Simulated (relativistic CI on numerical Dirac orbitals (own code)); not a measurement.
**Run report: Mo⁶⁺, relativistic CI calculation**

Mo⁶⁺. Computed at this level: Dirac-Coulomb-Breit CI, KLI orbitals optimised for each configuration, model QED (radiative potential, 1s self-energy scaled to tabulated hydrogen-like ionisation energies), valence Slater integrals scaled by 0.8, multiplet model of core-to-valence dipole absorption in a parametric crystal field (relativistic CI on numerical Dirac orbitals, in-house).

## Input file
```
atom Mo  Z=42  charge=6  electrons=36
nucleus A=98  rms_radius_fm=4.4091
hamiltonian dirac-coulomb  breit=on  qed=on  c_scale=1
orbitals kli  potential=per-configuration
slater_scale 0.8
correlation none
mixing on
configurations
  [Ar] 3d10 4s2 4p6
  [Ne] 3s2 3p5 3d10 4s2 4p6 4d
end
absorption M2,3 T=10 lorentz=1.2 gauss=0.4
crystal_field D3d 10Dq=25950 Dsigma=510 Dtau=150
```

Hardware: 1 CPU thread, shared host.

The program writes its results to a structured record and prints no log; tables and figures of this report are taken from that record.

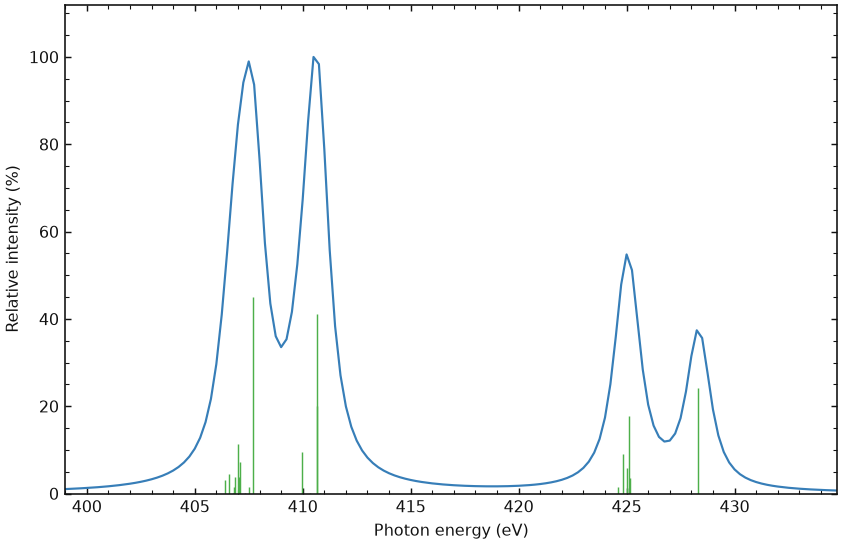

Figure 1. M₂,₃ X-ray absorption of Mo⁶⁺, [Kr], in a field of D3d symmetry with 10Dq = 25,950, Dσ = 510, Dτ = 150 cm⁻¹. Sticks are the strongest transitions, on a scale of their own. Multiplet model: relativistic Dirac–Coulomb–Breit theory, one configuration a step, Slater integrals scaled by 0.8, 10 K, Voigt broadening (Lorentzian 1.2 eV, Gaussian 0.4 eV full widths), computed with a radial Dirac CI code. The main maxima lie at 407.5 eV (99), 410.6 eV (100), 425.0 eV (55) and 428.3 eV (37), heights in % of the largest; the centroid is at 413.9 eV. The lower edge holds 0.71 of the intensity (branching ratio, edges parted at 418 eV), and the core spin-orbit splitting of the orbitals is 17.9 eV. The ground state has S = 0.00.

## Summary

| quantity | value |
| --- | --- |
| outcome | converged |

## Remarks

To bear in mind: free-ion energies, so absolute edge positions are off by a few eV from solids.
